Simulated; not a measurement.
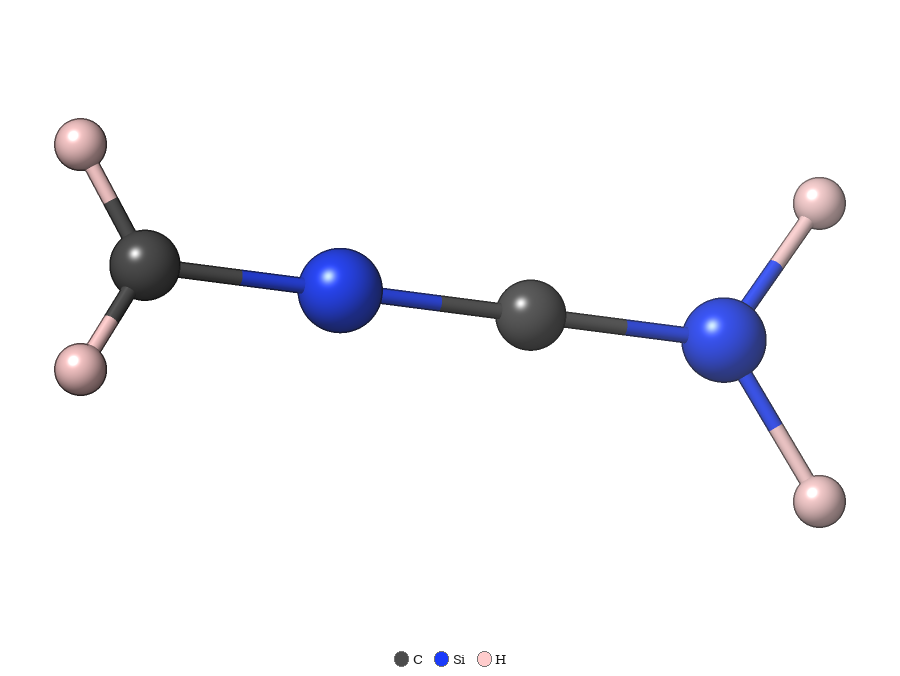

The computed structure is the end point of a PBE0-D4/def2-TZVP optimisation. No frequency run is at hand to confirm it as a minimum. Level of theory: RKS PBE0-D4/def2-TZVPP.

Computed properties:

The species is C₂H₄Si₂.
- HOMO energy (Kohn–Sham orbital): −6.24 eV
- LUMO energy (Kohn–Sham orbital): −2.24 eV
- HOMO–LUMO gap: 4.00 eV
- dispersion correction: −15.8 kJ/mol

The PBE0-D4/def2-TZVPP run behind this (8 atoms in its input) took 3.4 s of wall time on 2 threads of Arm Neoverse V2. The host was shared, so the time is rough. The program was a development build.
